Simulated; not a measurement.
```xyz
8
charge -1, multiplicity 1
B    -0.6483    1.5879   -0.8097
B    -0.4135   -0.0072   -0.8507
C    -0.2083   -1.3301   -0.8643
Cl    1.1758   -1.1913    2.0188
H    -1.1958    2.2064   -1.6998
H    -0.2946    2.2867    0.1172
H     1.7512   -1.2967    3.1702
H    -0.0514   -2.3904   -0.8912
```

Describe the molecule in this file.

It has 8 atoms: 1 carbon, 4 hydrogen, 2 boron and 1 chlorine (CH4B2Cl(-)). Judged by distances it falls into 2 fragments: CH3B2, HCl. The point group is Cs. All atoms lie on one plane. Coordination: 1 B trigonal planar; 1 B linear; 1 C linear.

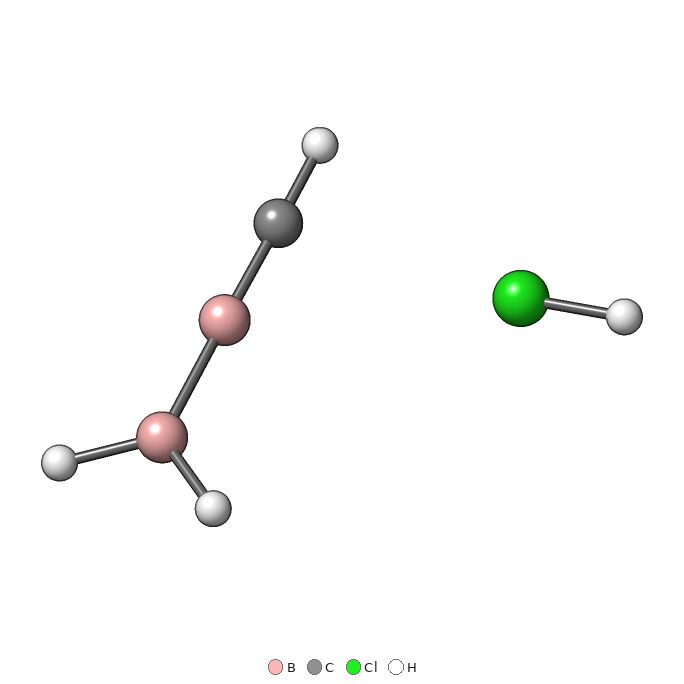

Simulated data, not a measurement (program: the program).

The CCSD(T)/def2-TZVPPD run behind this (8 atoms in its input) took 1.8 min of wall time on 2 threads of Arm Neoverse V2. The host was shared, and the program was a development build.
